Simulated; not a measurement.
# Lattice dynamics of CaTiO3 (model cell, started as cubic perovskite with Ti in the octahedra)

The cell of CaTiO3 (model cell, started as cubic perovskite with Ti in the octahedra) is at rest. What are its phonons? After the zone centre comes a 4×4×4 q mesh on a 8×8×8 k mesh.

Method: DFT PBEsol, scalar-relativistic, plane waves, PAW; PAW set soft_1.

## (1) The starting structure

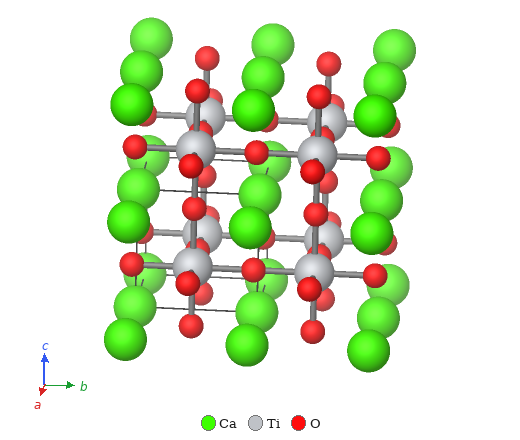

The cell as given, slightly off an axis (calcium green, titanium light grey, oxygen red). 2×2×2 cells are drawn. Some periodic images of atoms are drawn too.

Structure file:

```cif
data_structure
_symmetry_space_group_name_H-M 'Pm-3m'
_symmetry_Int_Tables_number 221
_cell_length_a 3.8415
_cell_length_b 3.8415
_cell_length_c 3.8415
_cell_angle_alpha 90.000
_cell_angle_beta 90.000
_cell_angle_gamma 90.000
_cell_volume 56.69
loop_
_atom_site_label
_atom_site_type_symbol
_atom_site_symmetry_multiplicity
_atom_site_Wyckoff_symbol
_atom_site_fract_x
_atom_site_fract_y
_atom_site_fract_z
_atom_site_occupancy
Ca1 Ca 1 a 0.00000 0.00000 0.00000 1
Ti1 Ti 1 b 0.50000 0.50000 0.50000 1
O1 O 3 c 0.50000 0.50000 0.00000 1
```

## (2) Zone-centre response

The cell comes from relaxations at this level that are not shown. The zone centre comes first: it holds the modes that light can see, as far as symmetry allows. The response to a homogeneous field gives the Born charges and the dielectric tensor.

Input file input.yaml:

```yaml
crystal:
  lattice:
    - [3.8414739575, 0.0, 0.0]
    - [0.0, 3.8414739575, 0.0]
    - [0.0, 0.0, 3.8414739575]
  atoms:
    - { symbol: Ca, position: [0.0, 0.0, 0.0] }
    - { symbol: Ti, position: [0.5, 0.5, 0.5] }
    - { symbol: O, position: [0.5, 0.5, 0.0] }
    - { symbol: O, position: [0.5, 0.0, 0.5] }
    - { symbol: O, position: [0.0, 0.5, 0.5] }
kpoints:
  mp_grid: { grid: [8, 8, 8] }
hamiltonian:
  xc: pbesol
  pseudopotentials: { kind: paw, paw: { folder: soft_1 }, xc_functional: pbe }
scf:
  occupations: { method: fixed }
output:
  eigenvalues: true
phonons:
  method: dfpt
  dielectric: true
  rigid_motions: translations
```

On the command line:

```bash
> dft run input.yaml --threads 8 --pin off --max-ram 16384MiB --backend cpu --events-out ev --progress --plain --runs-dir out
```

Numbers of over 12 decimals in the logs are rounded to 6 here.

What it wrote:

```text
Engine: dft, x86_64-unknown-linux-gnu
Pseudopotentials: kind: paw
Pseudopotential: Ca, paw, valence charge 10, recommended cutoff 420 eV (normal), soft_1/Ca.paw
Pseudopotential: Ti, paw, valence charge 12, recommended cutoff 420 eV (normal), soft_1/Ti.paw
Pseudopotential: O, paw, valence charge 6, recommended cutoff 420 eV (normal), soft_1/O.paw
Functional definition: PBEsol
  exchange = pbesol_x
  correlation = pbesol_c
Crystal: 5 atoms, lattice volume = 56.688 Å³
Basis set: ecut = 420 eV, 1141 PW (Γ), exchange–correlation on 54×54×54 points (8 copies of the dense FFT grid, shifted against one another)
Bands: 25, of which v1, the nominal top of the filled ones, is band 20 counted from 1 (19 counted from 0)
Symmetry: 48 space group operations
k-points: 170 of 512 (irreducible under 2 space group operations, time reversal used)
Non-local potential: Ca, projectors of the file, l = 0: 3, l = 1: 2, l = 2: 2
Non-local potential: Ti, projectors of the file, l = 0: 3, l = 1: 2, l = 2: 3, l = 3: 1
Non-local potential: O, projectors of the file, l = 0: 2, l = 1: 2, l = 2: 1
PAW form: soft (Blöchl's): semilocal exchange-correlation on the pseudo side does not see the compensation charge
PAW frozen core: Ca, regenerated for the run's functional, and the local potential with it (the file was generated under x = pbe(κ = 0.804, μ = 0.219515), c = pbe(β = 0.066725))
PAW frozen core: Ti, regenerated for the run's functional, and the local potential with it (the file was generated under x = pbe(κ = 0.804, μ = 0.219515), c = pbe(β = 0.066725))
PAW frozen core: O, regenerated for the run's functional, and the local potential with it (the file was generated under x = pbe(κ = 0.804, μ = 0.219515), c = pbe(β = 0.066725))
PAW one-centre angular grid: Ca, 110 points (default); XC on 64 Gauss nodes
PAW one-centre angular grid: Ti, 590 points (default); XC on 64 Gauss nodes
PAW one-centre angular grid: O, 110 points (default); XC on 64 Gauss nodes
Initial density: superposition of atomic densities (chi_scale 0.1, normalization cell, long waves kept (reshape's long-wave potential 0.00 eV rms))
Initial wavefunctions: pseudopotential atomic-orbital guess
Functional: x = pbesol(κ = 0.804, μ = 0.123457), c = pbesol(β = 0.046)
SCF iter   1: F=—  HF=-5958.733964 eV  |F-HF|=—  |Δ(HF+E_count)|=         —  Δρ=5.74e-2  dr2=1.53e0  ethr=3.10e-3  ⟨swp⟩=4.8  Hψ=17103  notcnv=0  defer=313
preconditioner: auto → Resta (q_TF=auto, 2.574 Å⁻¹)  ε∞=5.0  [insulator: Δε(μ)=1.828 eV  Ē_g=13.510 eV  n_scr=18 (ndim 8)  ℏωp=27.0 eV  f_vac=0.000  ε∞_Penn≈5.0]
SCF iter   2: F=—  HF=-5958.437757 eV  |F-HF|=—  |Δ(HF+E_count)|=   2.96e-1  Δρ=2.77e-2  dr2=3.86e-1  ethr=3.10e-3  ⟨swp⟩=2.3  Hψ=8817  notcnv=0  defer=292
SCF iter   3: F=—  HF=-5958.420036 eV  |F-HF|=—  |Δ(HF+E_count)|=   1.77e-2  Δρ=1.45e-2  dr2=8.96e-2  ethr=9.66e-4  ⟨swp⟩=2.8  Hψ=10084  notcnv=0  defer=360
SCF iter   4: F=—  HF=-5958.412461 eV  |F-HF|=—  |Δ(HF+E_count)|=   7.57e-3  Δρ=6.57e-3  dr2=2.24e-2  ethr=2.24e-4  ⟨swp⟩=2.8  Hψ=6649  notcnv=0  defer=400
SCF iter   5: F=—  HF=-5958.411602 eV  |F-HF|=—  |Δ(HF+E_count)|=   8.59e-4  Δρ=1.95e-3  dr2=1.86e-3  ethr=5.60e-5  ⟨swp⟩=2.5  Hψ=6073  notcnv=0  defer=460
SCF iter   6: F=—  HF=-5958.412075 eV  |F-HF|=—  |Δ(HF+E_count)|=   4.73e-4  Δρ=4.24e-4  dr2=9.94e-5  ethr=4.64e-6  ⟨swp⟩=2.1  Hψ=6162  notcnv=0  defer=481
SCF iter   7: F=—  HF=-5958.412151 eV  |F-HF|=—  |Δ(HF+E_count)|=   7.66e-5  Δρ=7.30e-5  dr2=3.29e-6  ethr=2.49e-7  ⟨swp⟩=2.1  Hψ=6006  notcnv=0  defer=288
SCF iter   8: F=—  HF=-5958.412150 eV  |F-HF|=—  |Δ(HF+E_count)|=   1.68e-6  Δρ=1.12e-5  dr2=6.88e-8  ethr=8.23e-9  ⟨swp⟩=2.3  Hψ=6797  notcnv=0  defer=260
SCF iter   9: F=—  HF=-5958.412150 eV  |F-HF|=—  |Δ(HF+E_count)|=   2.95e-8  Δρ=1.53e-6  dr2=1.05e-9  ethr=1.72e-10  ⟨swp⟩=2.0  Hψ=6437  notcnv=0  defer=260
SCF iter  10: F=-5958.412150 eV  HF=-5958.412150 eV  |F-HF|=3.64e-12  |Δ(HF+E_count)|=  1.84e-10  Δρ=2.07e-7  dr2=1.60e-11  ethr=1.00e-12  ⟨swp⟩=12.6  Hψ=27664  notcnv=0
SCF 1 converged in 10 iterations: F = -5958.412150 eV  dr2 = 1.60e-11
  greatest PAW one-centre occupation: 0.998 electrons in one spin orbital (limit 2), on the Ti atom at site 1 (counted from 0), in its partial waves of l = 0
DFPT response loops at Γ: preconditioner auto → none (the input reference at scf.mixing.eps_inf says where Resta's filter doesn't serve); β = 0.50; Broyden in place of MSR1
── the response to a field inside a basis, on 8×8×8 k-points: an SCF that follows is theirs, and a resumed run solves both again ──
Bands: 21, of which v1, the nominal top of the filled ones, is band 20 counted from 1 (19 counted from 0)
k-points: 20 of 512
Initial density: handed on by an earlier stage of this run
Initial wavefunctions: pseudopotential atomic-orbital guess (no wavefunctions were taken with the density)
Eigensolver: Dense (20 Hₖ)
SCF iter   1: F=—  HF=-5958.406806 eV  |F-HF|=—  |Δ(HF+E_count)|=         —  Δρ=3.57e-4  dr2=1.31e-5  ethr=1.00e-1
preconditioner: auto → Resta (q_TF=auto, 2.574 Å⁻¹)  ε∞=6.0  [insulator: Δε(μ)=2.118 eV  Ē_g=12.122 eV  n_scr=18 (ndim 8)  ℏωp=27.0 eV  f_vac=0.000  ε∞_Penn≈6.0]
SCF iter   2: F=—  HF=-5958.406808 eV  |F-HF|=—  |Δ(HF+E_count)|=   2.10e-6  Δρ=1.67e-4  dr2=5.78e-6  ethr=3.27e-8
SCF iter   3: F=—  HF=-5958.406809 eV  |F-HF|=—  |Δ(HF+E_count)|=   8.70e-7  Δρ=7.89e-5  dr2=8.08e-7  ethr=1.45e-8
SCF iter   4: F=-5958.406809 eV  HF=-5958.406809 eV  |F-HF|=8.79e-10  |Δ(HF+E_count)|=   1.75e-7  Δρ=8.89e-6  dr2=2.46e-8  ethr=2.02e-9
SCF 1 converged in 4 iterations: F = -5958.406809 eV  dr2 = 2.46e-8
DFPT response loops at Γ: mixed as the last ones told, above
SCF converged after 10 iterations
Free energy (F): -5958.412150 eV
Harris-Foulkes:  -5958.412150 eV  (|F-HF|=3.64e-12)
Internal energy: -5958.412150 eV  (E = F + TS)
E sigma→0 (E₀):  -5958.412150 eV
Fermi energy:    9.386391 eV
--- Per-component energies (eV) ---
  E_band       = -275.863581
  E_kinetic    = 1039.873205
  E_local      = -2489.271520  (includes V_loc(G=0)·N_el)
  E_nonlocal   = 307.181604
  E_hartree    = 908.755793
  E_xc         = -456.940025
  E_vxc        = -579.173276  (∫ρ·V_xc dr)
  E_paw        = -2329.262122  (= ΣΔE_a)
  E_vpaw       = -371.987584  (= ΣTr[D̂ρ^β])
  E_aug_tail   = 0.002268  (compensation charges beyond the density's cutoff)
  E_ewald      = -2939.115396
  E_core_change = 0.364043  (= ΣΔE_core)
  E_smearing   = -0.000000  (= −TS)
  E_closure    = -0.000000  (closes the sum)
  Σ components = -5958.412150   (vs F -5958.412150, Δ=0.00e0)
--- Band table (eV; the first three rows and the last of 170) ---
  k-point 0: bands = [... 16 lower, 8.1539, 8.9513, 8.9513, 8.9513, 11.2801, 11.2801, 11.2801, 13.9229, ... 1 higher]
  k-point 1: bands = [... 16 lower, 8.0114, 8.4216, 8.8591, 8.8591, 11.3086, 11.6650, 11.6650, 14.0163, ... 1 higher]
  k-point 2: bands = [... 16 lower, 7.4610, 7.7002, 8.7453, 8.7453, 11.3800, 12.4422, 12.4422, 14.0695, ... 1 higher]
  k-point 169: bands = [... 16 lower, 4.9663, 9.3864, 9.3864, 9.3864, 14.0947, 14.0947, 14.0947, 15.1710, ... 1 higher]
--- Phonons (Γ-DFPT): 4 representative perturbations + reference, on 170 of 512 k-points (Σ response iterations 12) ---
  k mesh reduced under 2 symmetry operations, with k and −k counted as one. Each operation leaves every solved perturbation unchanged. A smaller set is not considered because the run solves the response to a homogeneous field
  ASR residual: 1.398e-4 → 0.000e0 eV/Å²; symmetrization residual: 6.637e-6 eV/Å²
  ASR residual per site (eV/Å²): 1.40e-4 2.52e-5 1.37e-4 1.37e-4 1.37e-4
  Γ frequencies (cm⁻¹): -141.97 -141.97 -141.97 0.00 0.00 0.00 148.06 148.06 148.06 173.81 173.81 173.81 586.30 586.30 586.30
  ε∞ (high-frequency dielectric tensor):
        6.277537     0.000000     0.000000
        0.000000     6.277537    -0.000000
        0.000000    -0.000000     6.277537
  softest optical mode at Γ: -141.97 cm⁻¹; the repairs (sum rule, projections) moved no ω² at Γ by more than (2.01 cm⁻¹)²
  Born effective charges Z* (e; rows j = field, columns β = displacement):
    site 0:
         2.57891    0.00000   -0.00000
        -0.00000    2.57891    0.00000
         0.00000   -0.00000    2.57891
    site 1:
         7.25810    0.00000    0.00000
        -0.00000    7.25810    0.00000
        -0.00000   -0.00000    7.25810
    site 2:
        -2.02282    0.00000   -0.00000
        -0.00000   -2.02282    0.00000
        -0.00000    0.00000   -5.79137
    site 3:
        -2.02282    0.00000   -0.00000
         0.00000   -5.79137   -0.00000
         0.00000   -0.00000   -2.02282
    site 4:
        -5.79137   -0.00000   -0.00000
        -0.00000   -2.02282    0.00000
        -0.00000   -0.00000   -2.02282
  Z* charge neutrality: 2.084e-3 e pre-enforcement
  solved inside a basis spanned on kpoints, on 8×8×8 k-points, its susceptibility summed on 12×12×12: ε∞ is read to err by 1.8e-2, Z* by 2.8e-2 e (field_mesh: kpoints solves on kpoints); Z* is corrected for what the basis lacks
  optical modes at Γ without the LO–TO term, one row a degenerate level:
      ω (cm⁻¹)  modes    IR ((D/Å)²/amu)
       -141.97      3           145.3013
        148.06      3             0.0000
        173.81      3            43.6587
        586.30      3            79.1946
  optical modes at Γ + LO–TO along q̂ = [1.0000, 0.0000, 0.0000]:
      ω (cm⁻¹)  modes    IR ((D/Å)²/amu)
       -141.97      2            96.8675
        128.87      1             0.2426
        148.06      3             0.0000
        173.81      2            29.1058
        428.86      1             9.8988
        586.30      2            52.7964
        830.06      1            79.2435
  optical modes at Γ + LO–TO along q̂ = [0.0000, 1.0000, 0.0000]:
      ω (cm⁻¹)  modes    IR ((D/Å)²/amu)
       -141.97      2            96.8675
        128.87      1             0.2426
        148.06      3             0.0000
        173.81      2            29.1058
        428.86      1             9.8988
        586.30      2            52.7964
        830.06      1            79.2435
  optical modes at Γ + LO–TO along q̂ = [0.0000, 0.0000, 1.0000]:
      ω (cm⁻¹)  modes    IR ((D/Å)²/amu)
       -141.97      2            96.8675
        128.87      1             0.2426
        148.06      3             0.0000
        173.81      2            29.1058
        428.86      1             9.8988
        586.30      2            52.7964
        830.06      1            79.2435
```

Elapsed: 43 s, on 8 threads of Intel Xeon at 2.70GHz, shared host; peak memory 1.3 GiB; 3.9 min of CPU time.

Reading the cycles: dr2 is the Hartree energy of the density residual (eV), the measure of convergence; HF is the Harris–Foulkes estimate of the energy, which meets the free energy F at convergence.

Numbers from this step:

```
gap on the k-mesh                                       : 1.894 eV
volume per atom                                         : 11.34 Å³
sum-rule residual before enforcement                    : 1.40e-4 eV/Å²
miss of the charge sum rule                             : 0.002084 e
estimated error of the dielectric tensor                : 0.01790
estimated error of the Born charges                     : 0.02832 e
point group                                             : m-3m
highest optical mode at the zone centre (no LO-TO term) : 586.3 cm⁻¹
lowest optical zone-centre mode                         : -142.0 cm⁻¹
mean high-frequency dielectric constant                 : 6.277
largest Born charge (third of the trace)                : 7.258 e
top of the zone-centre spectrum with the field          : 830.1 cm⁻¹
```

Without the LO-TO term. Patterns of degenerate modes are one choice out of their space. The modes at Γ (shares of kinetic energy by element, %) (negative means imaginary):

| mode | frequency (cm⁻¹) | symmetry | Ca % | Ti % | O % |
| --- | --- | --- | --- | --- | --- |
| 1 | -142.0 | T1u | 33 | 6 | 61 |
| 2 | -142.0 | T1u | 33 | 6 | 61 |
| 3 | -142.0 | T1u | 33 | 6 | 61 |
| 4 | 0.0 | acoustic | 29 | 35 | 35 |
| 5 | 0.0 | acoustic | 29 | 35 | 35 |
| 6 | 0.0 | acoustic | 29 | 35 | 35 |
| 7 | 148.1 | T2u | 0 | 0 | 100 |
| 8 | 148.1 | T2u | 0 | 0 | 100 |
| 9 | 148.1 | T2u | 0 | 0 | 100 |
| 10 | 173.8 | T1u | 37 | 58 | 5 |
| 11 | 173.8 | T1u | 37 | 58 | 5 |
| 12 | 173.8 | T1u | 37 | 58 | 5 |
| 13 | 586.3 | T1u | 0 | 1 | 99 |
| 14 | 586.3 | T1u | 0 | 1 | 99 |
| 15 | 586.3 | T1u | 0 | 1 | 99 |

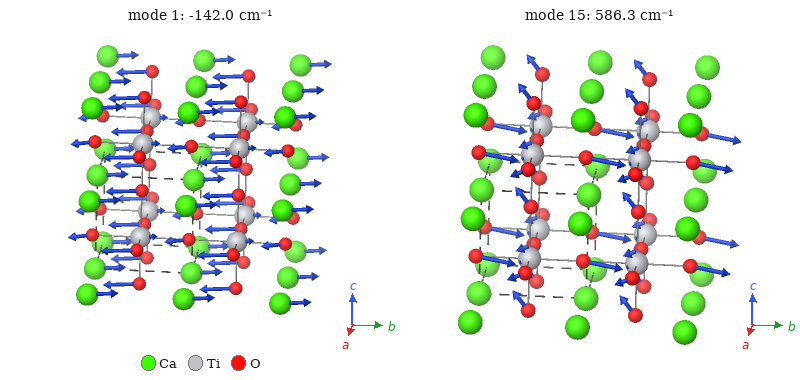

Displacement patterns of modes 1 and 15 at Γ; arrows are exaggerated. 2×2×2 cells are drawn. Some periodic images of atoms are drawn too.

Optical modes at the zone centre, without and with the macroscopic field of the longitudinal modes; each column is sorted by frequency, so a row need not hold one and the same mode. Modes with and without the field, by row:

| rank among optical modes | no field (cm⁻¹) | q along (1, 0, 0) (cm⁻¹) |
| --- | --- | --- |
| 1 | -142 | -142 |
| 2 | -142 | -142 |
| 3 | -142 | 128.9 |
| 4 | 148.1 | 148.1 |
| 5 | 148.1 | 148.1 |
| 6 | 148.1 | 148.1 |
| 7 | 173.8 | 173.8 |
| 8 | 173.8 | 173.8 |
| 9 | 173.8 | 428.9 |
| 10 | 586.3 | 586.3 |
| 11 | 586.3 | 586.3 |
| 12 | 586.3 | 830.1 |

Born charge (rows field, columns displacement) (e), principal values of the symmetric part by kind of site:

| atom | atoms with these values | low | middle | high | mean |
| --- | --- | --- | --- | --- | --- |
| Ca1 | 1 | 2.58 | 2.58 | 2.58 | 2.58 |
| Ti2 | 1 | 7.26 | 7.26 | 7.26 | 7.26 |
| O3 | 3 | -5.79 | -2.02 | -2.02 | -3.28 |

In full for Ca1:

```
2.58 0.00 0.00
0.00 2.58 0.00
0.00 0.00 2.58
```

High-frequency dielectric tensor:

```
6.28 0.00 0.00
0.00 6.28 0.00
0.00 0.00 6.28
```

Transverse modes; imaginary modes are left out. Infrared lines, with heights relative to the strongest:

| position (cm⁻¹) | label | relative intensity |
| --- | --- | --- |
| 148 | T2u | 0.0 |
| 174 | T1u | 55 |
| 586 | T1u | 100 |

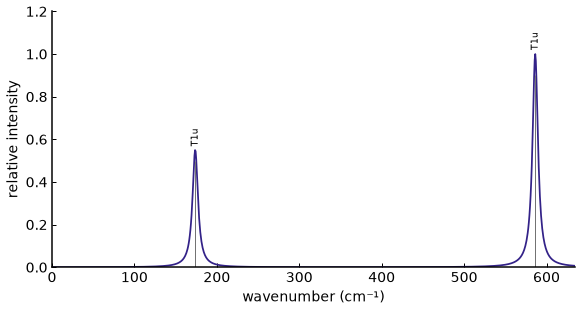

The infrared spectrum, broadened with Lorentzians of width 8 cm⁻¹; bars mark the lines.

Before it was imposed, the acoustic sum rule was missed by 1.4e-4 eV/Å² and the charge sum rule by 0.0021 e. Small misses are needed for a sound result but don't prove that mesh and cutoff are converged. The lowest optical mode is imaginary, 142.0i cm⁻¹, so the energy falls along it.

(Part 1 of 2 ends here.)

[Logs are printed without paths, hosts, clocks, repeated set-up lines and the standing remarks that a program may print on its own settings, such as how far it seeks lower states.]

[Hosts, paths, dates, database ids (printed as entryN), source tags and the programs' standing remarks are cut or masked in the printed files.]
